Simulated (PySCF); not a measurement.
**C5H11BF2Si (SMILES CB(C)[Si]1(C(F)F)CC1): density, localisation and related maps**

Input file:

```
{"job": {"kind": "nmr", "xc": "PBE0", "basis": "pcSseg-1"}, "charge": 0, "multiplicity": 1}
C     -2.109646     1.290378    -0.304975
B     -1.295662    -0.017465     0.011748
C     -2.054190    -1.347201     0.383565
Si     0.631603     0.033470    -0.026391
C      1.506880     1.735464    -0.398347
F      1.115973     2.210572    -1.620007
F      1.096371     2.682315     0.500532
C      1.848406    -1.351069    -0.523799
C      1.867163    -1.036404     0.961148
H     -3.184122     1.206348    -0.158876
H     -1.756164     2.137607     0.283543
H     -1.945441     1.586107    -1.343026
H     -2.987009    -1.471011    -0.163997
H     -2.334180    -1.298790     1.437864
H     -1.464541    -2.252956     0.261726
H      2.604753     1.746116    -0.389938
H      2.745721    -1.116304    -1.077169
H      1.451483    -2.316911    -0.797160
H      2.777118    -0.603095     1.349692
H      1.480335    -1.806490     1.610833
```

Command:

```sh
OMP_NUM_THREADS=1 python probes_run.py task.json out
```

Geometry: GFN2-xTB.

These are results of PBE0/pcSseg-1, SCF density, gas phase, non-relativistic in PySCF 2.14.0, not measurements.

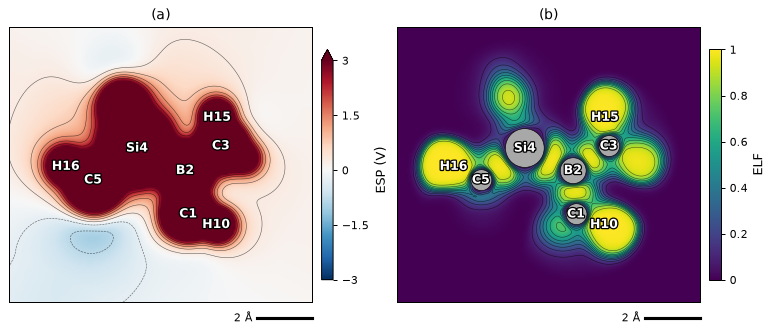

Figure 1. (a) molecular electrostatic potential; (b) ELF on the plane of atoms Si4, C5 and H16. Grey discs cover the atomic cores in the ELF map.

Q: Describe what can be read from this map.

A:
- Atoms in the plane: C, B, Si and H.
- C–B (1.57 Å): the ELF peaks at about 0.95 between the atoms, as expected for localised, covalent bonding.
- Si–B (1.93 Å): the ELF peaks at about 1 between the atoms; localised, covalent bonding.
- C–H (1.09 Å): the ELF climbs to about 1 towards the hydrogen, as it does in any bond to H; an ordinary covalent bond to hydrogen.
- C–Si (1.95 Å): the ELF peaks at about 1 between the atoms, as expected for a covalent bond.
- In this plane, outside the dense part of the molecule, the potential is most negative (−1.0 V) near F7, which lies off the plane.

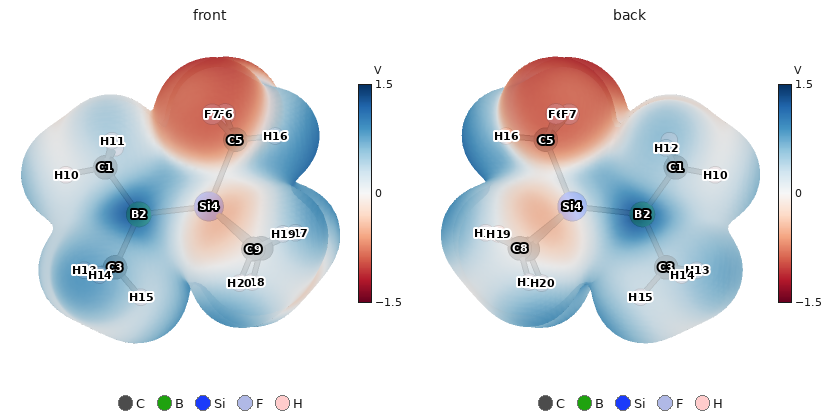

Figure 2. The electrostatic potential painted on the density surface at 0.002 e/bohr³, seen from the front and from behind; red is negative and blue positive.

Q: Which sites attract a positive test charge, and which a negative one?

A: A positive charge is drawn to the negative regions and a negative charge to the positive ones. The most negative region (about −1.1 V, or −25 kcal/mol for a unit charge) lies over F6 and F7, the most positive (about +1.2 V, or +28 kcal/mol for a unit charge) over B2.

Q: How polar is the molecule by this calculation?

A: Its dipole moment is 2.26 D.

Time and hardware: the PBE0/pcSseg-1 NMR shielding run behind this (20 atoms in its input) needed 96 s of wall time on one thread of Arm Neoverse N1, with a peak memory of 0.95 GiB. The host was shared, so the time is rough.
